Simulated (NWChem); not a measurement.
Single-point calculation, with input and output: PF3 (charge −1) (part 1 of 2)

The run: single-point calculation of PF3, charge −1, multiplicity 2. Method and program: B3LYP/6-311+G**, UKS (NWChem 7.3.0).

The geometry is that of the parent species in another charge or spin state. The geometry comes from this level: PBE0-D4/def2-TZVP.

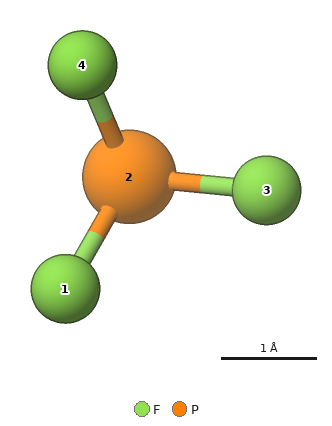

The structure as given in the input (ball-and-stick view, seen on its broad side; atoms are numbered from 1 in the order of the input). Bond lengths as drawn: F–P 1.57 Å.

Input:
```
echo
start job
title "F3P B3LYP"
memory 2200 mb
charge -1
geometry units angstrom noautosym nocenter noautoz
  load job.xyz
end
basis spherical bse
  F library 6-311+G**
  P library 6-311+G**
end
dft
  xc b3lyp
  mult 2
  grid fine
  convergence energy 1e-08
  iterations 100
  mulliken
  noprint "final vectors analysis"
end
task dft
```

File job.xyz:
```
4
F3P B3LYP
F      0.834400    -0.663200     0.874500
P     -0.297500     0.314600     0.392300
F     -1.061900    -0.696500    -0.536900
F      0.525000     1.045200    -0.730000
```

Machine: 1 thread of Intel Xeon (Granite Rapids), 192 GiB of memory available, shared host.

Launched with:
```bash
nwchem job.nw > job.out
```

The program's output:
```
============================== echo of input deck ==============================
echo
start job
title "F3P B3LYP"
memory 2200 mb
charge -1
geometry units angstrom noautosym nocenter noautoz
  load job.xyz
end
basis spherical bse
  F library 6-311+G**
  P library 6-311+G**
end
dft
  xc b3lyp
  mult 2
  grid fine
  convergence energy 1e-08
  iterations 100
  mulliken
  noprint "final vectors analysis"
end
task dft
================================================================================

             Northwest Computational Chemistry Package (NWChem) 7.3.0
             --------------------------------------------------------

           Job information
           ---------------

    nwchem branch   = 7.3.0
    use scalapack   = T
    input           = job.nw
    prefix          = job.
    data base       = ./job.db
    status          = startup
    nproc           =        1

           Memory information
           ------------------

    heap     =     72089594 doubles =      550.0 Mbytes
    stack    =     72089599 doubles =      550.0 Mbytes
    global   =    144179200 doubles =     1100.0 Mbytes (distinct from heap & stack)
    total    =    288358393 doubles =     2200.0 Mbytes
    verify   = yes
    hardfail = no

           Directory information
           ---------------------

  0 permanent = .
  0 scratch   = .

                                NWChem Input Module
                                -------------------

                                     F3P B3LYP
                                     ---------

 Scaling coordinates for geometry "geometry" by  1.889725989
 (inverse scale =  0.529177249)

                             Geometry "geometry" -> ""
                             -------------------------

 Output coordinates in angstroms (scale by  1.889725989 to convert to a.u.)

  No.       Tag          Charge          X              Y              Z
 ---- ---------------- ---------- -------------- -------------- --------------
    1 F                    9.0000     0.83440000    -0.66320000     0.87450000
    2 P                   15.0000    -0.29750000     0.31460000     0.39230000
    3 F                    9.0000    -1.06190000    -0.69650000    -0.53690000
    4 F                    9.0000     0.52500000     1.04520000    -0.73000000

      Atomic Mass
      -----------

      F                 18.998400
      P                 30.973760

 Effective nuclear repulsion energy (a.u.)     190.7621063181

            Nuclear Dipole moment (a.u.)
            ----------------------------
        X                 Y               Z
 ---------------- ---------------- ----------------
    -3.3731608896     3.5687475294     4.4463362785

            XYZ format geometry
            -------------------
     4
 geometry
 F                     0.83440000    -0.66320000     0.87450000
 P                    -0.29750000     0.31460000     0.39230000
 F                    -1.06190000    -0.69650000    -0.53690000
 F                     0.52500000     1.04520000    -0.73000000

 ==============================================================================
                                internuclear distances
 ------------------------------------------------------------------------------
       center one      |      center two      | atomic units |  angstroms
 ------------------------------------------------------------------------------
    2 P                |   1 F                |     2.96982  |     1.57156
    3 F                |   2 P                |     2.96996  |     1.57164
    4 F                |   2 P                |     2.96984  |     1.57157
 ------------------------------------------------------------------------------
                         number of included internuclear distances:          3
 ==============================================================================

 ==============================================================================
                                 internuclear angles
 ------------------------------------------------------------------------------
        center 1       |       center 2       |       center 3       |  degrees
 ------------------------------------------------------------------------------
    1 F                |   2 P                |   3 F                |    97.55
    1 F                |   2 P                |   4 F                |    97.55
    3 F                |   2 P                |   4 F                |    97.55
 ------------------------------------------------------------------------------
                            number of included internuclear angles:          3
 ==============================================================================

                      Basis "ao basis" -> "" (spherical)
                      -----
  [basis functions not shown]

 Summary of "ao basis" -> "" (spherical)
 ------------------------------------------------------------------------------
       Tag                 Description            Shells   Functions and Types
 ---------------- ------------------------------  ------  ---------------------
 F                         6-311+G**                10       22   5s4p1d
 P                         6-311+G**                14       30   7s6p1d

                                 NWChem DFT Module
                                 -----------------

                                     F3P B3LYP

 Summary of "ao basis" -> "ao basis" (spherical)
 ------------------------------------------------------------------------------
       Tag                 Description            Shells   Functions and Types
 ---------------- ------------------------------  ------  ---------------------
 F                         6-311+G**                10       22   5s4p1d
 P                         6-311+G**                14       30   7s6p1d

  Caching 1-el integrals
  itol2e modified to match energy
  convergence criterion.
  tol_rho modified to match energy
  convergence criterion.

            General Information
            -------------------
          SCF calculation type: DFT
          Wavefunction type:  spin polarized.
          No. of atoms     :     4
          No. of electrons :    43
           Alpha electrons :    22
            Beta electrons :    21
          Charge           :    -1
          Spin multiplicity:     2
          Use of symmetry is: off; symmetry adaption is: off
          Maximum number of iterations: 100
          AO basis - number of functions:    96
                     number of shells:    44
          Convergence on energy requested:  1.00D-08
          Convergence on density requested:  1.00D-05
          Convergence on gradient requested:  5.00D-04

              XC Information
              --------------
                         B3LYP Method XC Potential
                     Hartree-Fock (Exact) Exchange  0.200
                        Slater Exchange Functional  0.800 local
                    Becke 1988 Exchange Functional  0.720 non-local
              Lee-Yang-Parr Correlation Functional  0.810
                  VWN I RPA Correlation Functional  0.190 local

             Grid Information
             ----------------
          Grid used for XC integration:  fine
          Radial quadrature: Mura-Knowles
          Angular quadrature: Lebedev.
          Tag              B.-S. Rad. Rad. Pts. Rad. Cut. Ang. Pts.
          ---              ---------- --------- --------- ---------
          F                   0.50       70          10.0       590
          P                   1.00      123          10.0       770
          Grid pruning is: on
          Number of quadrature shells:   333
          Spatial weights used:  Erf1

          Convergence Information
          -----------------------
          Convergence aids based upon iterative change in
          total energy or number of iterations.
          Levelshifting, if invoked, occurs when the
          HOMO/LUMO gap drops below (HL_TOL):  1.00D-02
          DIIS, if invoked, will attempt to extrapolate
          using up to (NFOCK): 10 stored Fock matrices.

                    Damping( 0%)  Levelshifting(0.5)       DIIS
                  --------------- ------------------- ---------------
          dE  on:    start            ASAP                start
          dE off:    2 iters        100 iters           100 iters

      Screening Tolerance Information
      -------------------------------
          Density screening/tol_rho:  1.00D-11
          AO Gaussian exp screening on grid/accAOfunc:  18
          CD Gaussian exp screening on grid/accCDfunc:  20
          XC Gaussian exp screening on grid/accXCfunc:  20
          Schwarz screening/accCoul:  1.00D-09

      Superposition of Atomic Density Guess
      -------------------------------------

 Sum of atomic energies:        -638.87409560

 Renormalizing density from      42.00 to     43

      Non-variational initial energy
      ------------------------------

 Total energy =    -648.682215
 1-e energy   =   -1299.076414
 2-e energy   =     459.632093
 HOMO         =       0.211382
 LUMO         =       0.214455

   Time after variat. SCF:      0.3

     ---------------------------------------------
      Total Density - Mulliken Population Analysis
     ---------------------------------------------

    Atom       Charge   Shell Charges
 -----------   ------   -------------------------------------------------------
    1 F    9     9.42   1.07  0.92  1.10  1.05  2.41  0.92  1.96 -0.11  0.11  0.00
    2 P   15    14.73   0.79  1.18  0.89  1.09  0.71  1.21  1.93  3.92  0.41  0.88 -0.40  0.56  1.36  0.20
    3 F    9     9.42   1.07  0.92  1.10  1.05  2.41  0.92  1.96 -0.11  0.11  0.00
    4 F    9     9.42   1.07  0.92  1.10  1.05  2.41  0.92  1.96 -0.11  0.11  0.00

     --------------------------------------------
      Spin Density - Mulliken Population Analysis
     --------------------------------------------

    Atom       Charge   Shell Charges
 -----------   ------   -------------------------------------------------------
    1 F    9     0.04   0.00 -0.00  0.00  0.00  0.00 -0.00  0.00  0.03  0.00  0.00
    2 P   15     0.89   0.00 -0.00  0.00 -0.00  0.03 -0.06  0.00 -0.00  0.00  0.01 -0.69  0.27  1.34  0.00
    3 F    9     0.04   0.00 -0.00  0.00  0.00  0.00 -0.00  0.00  0.03  0.00  0.00
    4 F    9     0.04   0.00 -0.00  0.00  0.00  0.00 -0.00  0.00  0.03  0.00  0.00
   Time prior to 1st pass:      0.3

 Grid_pts file          = ./job.gridpts.0
 Record size in doubles =  12289        No. of grid_pts per rec  =   3070
 Max. records in memory =     93        Max. recs in file   = *********

           Memory utilization after 1st SCF pass:
           Heap Space remaining (MW):       37.39            37388162
          Stack Space remaining (MW):       72.09            72088628
```

The NWChem run behind this (4 atoms in its input) needed 74 s of wall time on one thread of Intel Xeon 6975P-C (Granite Rapids). The machine was shared with other jobs, which can slow a run.
